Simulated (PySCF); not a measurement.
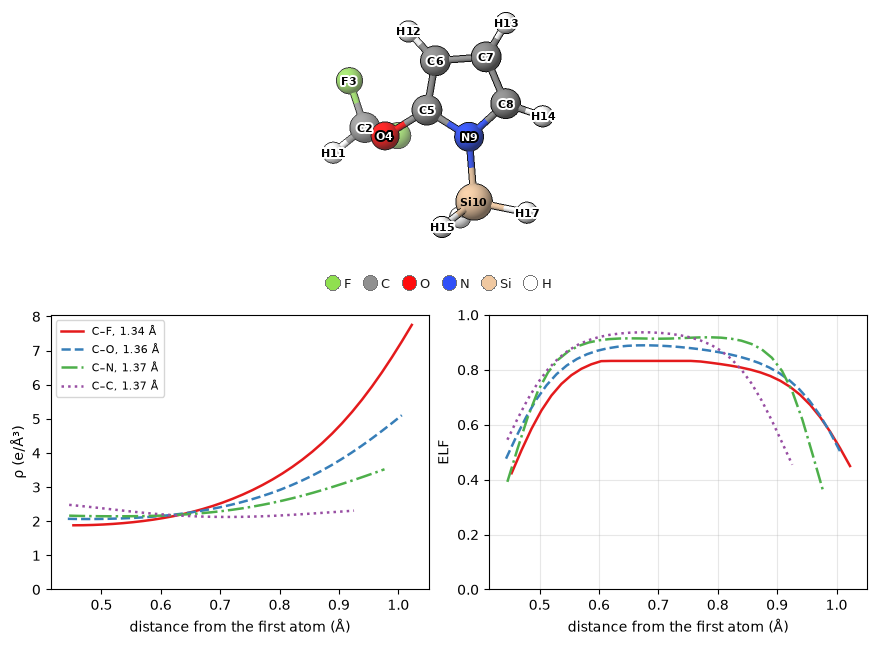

Figure 1: C5H7F2NOSi (SMILES FC(F)Oc1cccn1[SiH3]). Electron density and ELF along straight lines between neighbouring atoms. The curves leave out the atomic cores. The structure is drawn too.

Geometry: PBE0-D3(BJ)/def2-SVP.

All numbers below come from PBE0/pcSseg-1, SCF density, gas phase, non-relativistic in PySCF.

```yaml
atoms:
  - { symbol: F, position_ang: [1.7447, -1.7307, 0.6433] }
  - { symbol: C, position_ang: [2.4731, -1.7351, -0.4839] }
  - { symbol: F, position_ang: [3.4438, -0.8223, -0.3305] }
  - { symbol: O, position_ang: [1.6975, -1.4566, -1.5708] }
  - { symbol: C, position_ang: [0.9839, -0.2867, -1.5514] }
  - { symbol: C, position_ang: [1.3736, 1.0276, -1.5531] }
  - { symbol: C, position_ang: [0.1673, 1.7888, -1.5791] }
  - { symbol: C, position_ang: [-0.8839, 0.9052, -1.5987] }
  - { symbol: N, position_ang: [-0.3831, -0.3848, -1.5775] }
  - { symbol: Si, position_ang: [-1.2983, -1.9090, -1.5744] }
  - { symbol: H, position_ang: [2.9185, -2.7290, -0.6409] }
  - { symbol: H, position_ang: [2.3972, 1.3911, -1.5366] }
  - { symbol: H, position_ang: [0.0874, 2.8740, -1.5868] }
  - { symbol: H, position_ang: [-1.9564, 1.0840, -1.6289] }
  - { symbol: H, position_ang: [-1.0103, -2.6900, -2.8085] }
  - { symbol: H, position_ang: [-0.9492, -2.7093, -0.3699] }
  - { symbol: H, position_ang: [-2.7262, -1.4921, -1.5409] }
```

Compare the contacts.

Answer. C–F (1.34 Å): ρ is about 2.4 e/Å³ halfway; the ELF peaks at about 0.85 between the atoms, as expected for a shared but strongly polarised pair.
C–O (1.36 Å): ρ is about 2.3 e/Å³ halfway, with its minimum of 2.1 e/Å³ about 0.5 Å from C; the ELF peaks at about 0.90 between the atoms, as expected for a polar covalent bond.
C–N (1.37 Å): the density is about 2.3 e/Å³ at the midpoint; the ELF peaks at about 0.90 between the atoms (a covalent bond).
C–C (1.37 Å): ρ is about 2.1 e/Å³ halfway; the ELF peaks at about 0.95 between the atoms, as expected for a covalent bond.

The PBE0/pcSseg-1 NMR shielding run behind this (17 atoms in its input) took 86 s (wall time) on one thread of Arm Neoverse N1, with a peak memory of 0.98 GiB. The host was shared with other jobs, which can slow a run.
